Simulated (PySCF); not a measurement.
```xyz
15

O     2.3852   -0.6758    1.1970
C     2.0936   -0.4855    0.0501
O     2.7051   -1.0834   -0.9774
C     0.9932    0.4064   -0.4355
O     0.7432    1.5776    0.2904
C    -0.2123    0.5755    0.4010
C    -1.5694    0.7988   -0.2306
B    -2.3089   -0.5305   -0.6620
F    -1.7912   -1.7293   -0.5082
F    -3.5006   -0.5233   -1.2156
H     3.4034   -1.6774   -0.6567
H     0.9153    0.4846   -1.5156
H    -0.2165    0.0550    1.3558
H    -1.4520    1.4588   -1.0947
H    -2.1924    1.3567    0.4745
```

Geometry: GFN2-xTB.

Level of theory: PBE0/pcSseg-1, SCF density, gas phase, non-relativistic in PySCF 2.14.0.

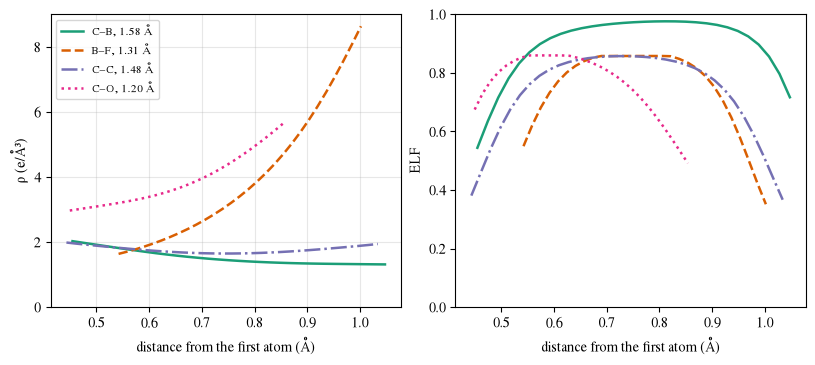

C₄H₅BF₂O₃. Electron density and electron localisation function along straight lines between neighbouring atoms. The curves leave out the atomic cores.

Q: Compare the contacts.

A: C–B (1.58 Å): the density is about 1.4 e/Å³ at the midpoint; the ELF peaks at about 1 between the atoms (localised, covalent bonding).
B–F (1.31 Å): ρ is about 2.3 e/Å³ halfway; the ELF peaks at about 0.85 between the atoms: a polar covalent bond.
C–C (1.48 Å): ρ at the midpoint is about 1.6 e/Å³; the ELF peaks at about 0.85 between the atoms: a shared electron pair.
C–O (1.20 Å): ρ at the midpoint is about 3.4 e/Å³; the ELF peaks at about 0.85 between the atoms (a multiple bond).

Timing: the PBE0/pcSseg-1 NMR shielding run behind this (15 atoms in its input) needed 38 s of wall time on one thread of Arm Neoverse V2, with a peak memory of 0.84 GiB. The host was shared with other jobs.
